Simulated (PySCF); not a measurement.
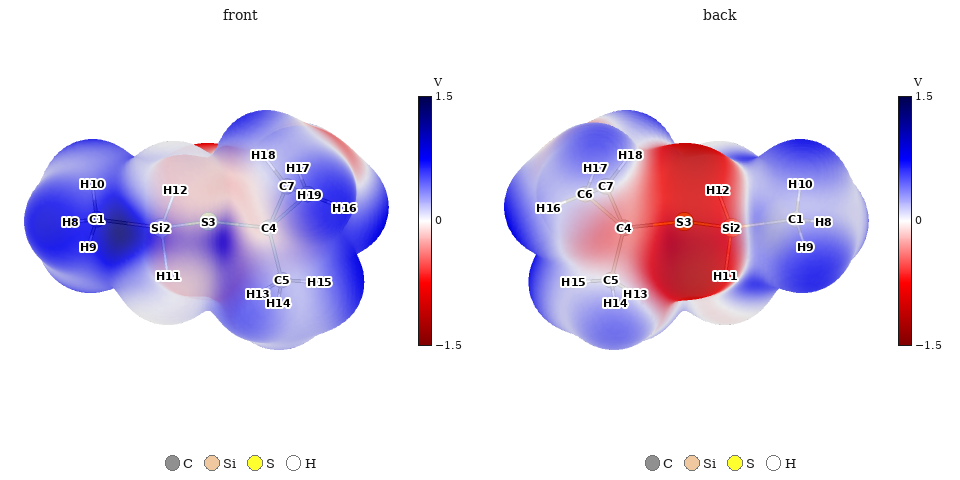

Figure 1: C5H12SSi (SMILES C[SiH2]SC1(C)CC1). The molecular electrostatic potential painted on the density surface at 0.002 e/bohr³, seen from the front and from behind; the colour scale runs from red (negative) to blue (positive).

Geometry: GFN2-xTB.

Method: PBE0/pcSseg-1, SCF density, gas phase, non-relativistic (PySCF).

The calculation's input:

```
{"job": {"kind": "nmr", "xc": "PBE0", "basis": "pcSseg-1"}, "charge": 0, "multiplicity": 1}
C      3.488437     0.046124     0.054586
Si     1.750397     0.097155    -0.680723
S      0.418213    -0.300857     0.956877
C     -1.203338    -0.164641     0.156515
C     -1.568088    -1.371910    -0.666700
C     -2.263179     0.542265     0.944874
C     -1.657730     1.200662    -0.259424
H      4.232330     0.235326    -0.712116
H      3.698166    -0.924835     0.493525
H      3.611836     0.791999     0.834081
H      1.569626    -0.931357    -1.706336
H      1.410711     1.406496    -1.236849
H     -0.894982    -1.477624    -1.516335
H     -1.495880    -2.271380    -0.057379
H     -2.586891    -1.282859    -1.039058
H     -3.274664     0.169382     0.879941
H     -2.000303     0.926581     1.917841
H     -0.994226     2.036022    -0.095538
H     -2.250239     1.282700    -1.159045
```

Run with:

```sh
OMP_NUM_THREADS=1 python probes_run.py task.json out
```

> Describe the electrostatic potential map.

The most negative region (about −1.1 V, or −25 kcal/mol for a unit charge) lies over S3, the most positive (about +1.1 V, or +25 kcal/mol for a unit charge) over Si2.

> How polar is the molecule by this calculation?

Its dipole moment is 1.27 D.

Cost: the PBE0/pcSseg-1 NMR shielding run behind this (19 atoms in its input) needed 74 s (wall time) on one thread of Arm Neoverse N1, with a peak memory of 0.86 GiB. The host was shared with other jobs.
